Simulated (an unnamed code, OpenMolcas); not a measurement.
## A ladder of methods for CH8BNSi (SMILES BN(C)[SiH3])

CH8BNSi: 12 atoms, total charge 0, spin state singlet. SMILES: `BN(C)[SiH3]`. The coordinates come from a PBE0-D4/def2-TZVP relaxation.

```
atom    x (Å)    y (Å)    z (Å)
   B   0.8898   0.8336   1.1042
   N   0.0708   0.1363   0.2150
   C  -1.3626  -0.0095   0.4406
  Si   0.6929  -0.6178  -1.2373
   H   2.0610   0.9241   0.8727
   H   0.4048   1.3288   2.0834
   H  -1.6434   0.4944   1.3654
   H  -1.9380   0.4280  -0.3816
   H  -1.6441  -1.0645   0.5209
   H   0.3976  -2.0761  -1.2005
   H   2.1502  -0.3832  -1.3249
   H  -0.0022  -0.0492  -2.4241
```

Quantity: the energy change with the C3–H8 bond stretched from 1.095 to 1.642 Å, in eV. The values are calculated.

```json
{"level": "HF/6-31G* (spherical functions) (restricted)", "kind": "Hartree–Fock", "program": "unnamed code", "value (eV)": "2.25"}
{"level": "PBE/6-31G* (spherical functions) (restricted)", "kind": "GGA", "program": "OpenMolcas", "value (eV)": "1.79"}
{"level": "TPSS/6-31G* (spherical functions) (restricted)", "kind": "meta-GGA", "program": "OpenMolcas", "value (eV)": "1.85"}
{"level": "r2SCAN0/6-31G* (spherical functions) (restricted)", "kind": "hybrid meta-GGA", "program": "unnamed code", "value (eV)": "2.04"}
{"level": "wB97M-V/6-31G* (spherical functions) (restricted)", "kind": "range-separated hybrid", "program": "unnamed code", "value (eV)": "2.00"}
{"level": "RPA@PBE0/6-31G* (spherical functions) (restricted)", "kind": "RPA", "program": "unnamed code", "value (eV)": "1.93"}
{"level": "BCCD(T)/6-31G* (spherical functions) (restricted)", "kind": "coupled cluster or CI", "program": "unnamed code", "value (eV)": "1.86"}
{"level": "CCSD/6-31G* (spherical functions) (restricted)", "kind": "coupled cluster or CI", "program": "unnamed code", "value (eV)": "1.91"}
```

The first shape isn't each level's own minimum. The values span 1.79 to 2.25 eV.

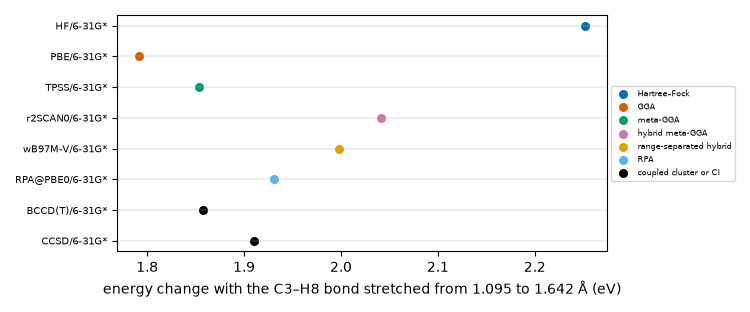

The values of the table, level by level.

Wall times with 12 atoms in the input: unnamed code (12 runs), 2.2 to 88 s each. They ran on one thread of various AMD EPYC, Arm Neoverse and Intel Xeon processors. The hosts were shared, so the times are rough. The unnamed code was a development build.
